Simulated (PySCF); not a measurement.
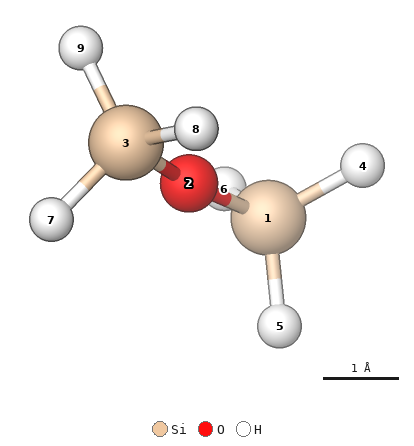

**Figure 1.** The structure (ball-and-stick view, seen at a tilt; atoms are numbered from 1 in the order of the input). Bond lengths as drawn: H–Si 1.46 Å and O–Si 1.62 Å.

## Si$_{2}$H$_{6}$O: NMR shielding calculation

System: Si$_{2}$H$_{6}$O (disiloxane), SMILES [SiH3]O[SiH3].
Method: GIAO PBE0/pcseg-1 NMR shielding, non-relativistic, gas phase (PySCF 2.14.0).

The run did not end well. The geometry comes from this level: GFN2-xTB.

**Input file**
```
{"job": {"kind": "nmr", "xc": "PBE0", "basis": "pcseg-1", "pop": true, "scf": {"max_cycle": 1}}, "charge": 0, "multiplicity": 1}
Si    -1.592559    -0.217384     0.079980
O      0.020394    -0.105055     0.090803
Si     1.597316     0.209598    -0.077850
H     -2.121871     1.023532    -0.484002
H     -1.924369    -1.373643    -0.750796
H     -1.988900    -0.399895     1.474265
H      2.256533    -1.089486    -0.192186
H      1.759147     1.017997    -1.285234
H      2.007870     0.940329     1.119841
```

The first line tells a small driver script what to run in PySCF; the rest is the geometry in Å.

Launch command:
```bash
OMP_NUM_THREADS=1 python <driver script> task.json out
```

**What the program printed**
```
final grid: 67296 points
cycle   1  E = -657.4062406376  dE =  9.237e-02  |g| = 6.700e-01  |ddm| = 2.911e+00
SCF not converged, last energy = -657.4062406376
```

**What the run reported**

```json
{"quantity": "outcome", "value": "not converged"}
{"quantity": "total energy", "value": "−657.406241 hartree"}
{"quantity": "HOMO", "value": "−9.63 eV"}
{"quantity": "LUMO", "value": "−1.47 eV"}
{"quantity": "dipole moment", "value": "0.44 D"}
{"quantity": "hardware", "value": "1 CPU thread, shared host"}
{"quantity": "wall time", "value": "0.71 s"}
{"quantity": "peak memory", "value": "0.45 GiB"}
```

**Diagnosis**

Some settings of this run were drawn to be unusual or wrong. The run did not converge. At least one of its steps failed, so the values that rest on that step are not results.

Hardware: one thread of Intel Xeon Platinum 8488C. The machine was shared with other jobs.
